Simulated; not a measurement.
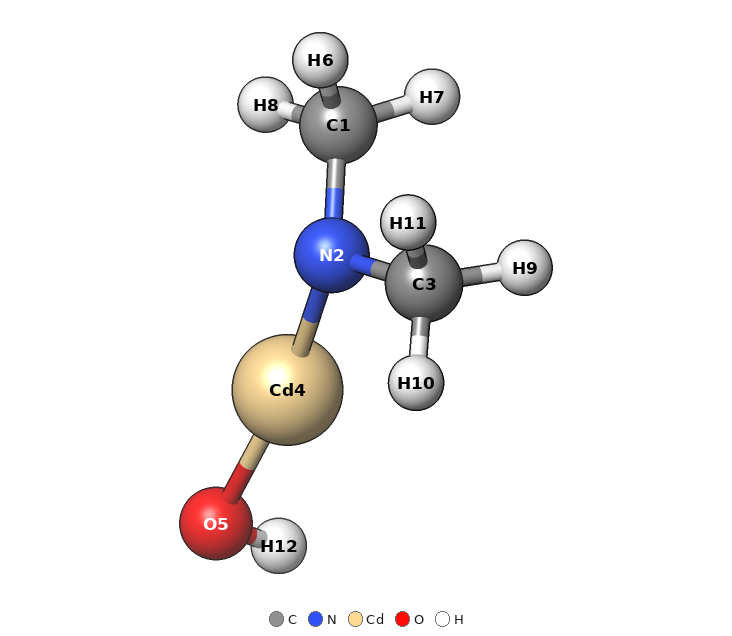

Numbered structure. Computed geometry: PBE-D4/def2-SVP optimisation. No frequency run is at hand to confirm it as a minimum.

Estimate the angles C1–N2–C3, C1–N2–Cd4, N2–C1–H7, N2–C1–H8, N2–C1–H6, N2–Cd4–O5, Cd4–O5–H12.

```
     angle  degrees
  C1–N2–C3    112.4
 C1–N2–Cd4    118.7
  N2–C1–H7    114.6
  N2–C1–H8    111.4
  N2–C1–H6    110.1
 N2–Cd4–O5    170.2
Cd4–O5–H12    108.4
```

Timing: a run of the calculation behind this (12 atoms in its input) needed 24 s on 4 threads of Arm Neoverse V2. The host was shared, so the time is rough. The program was a development build.
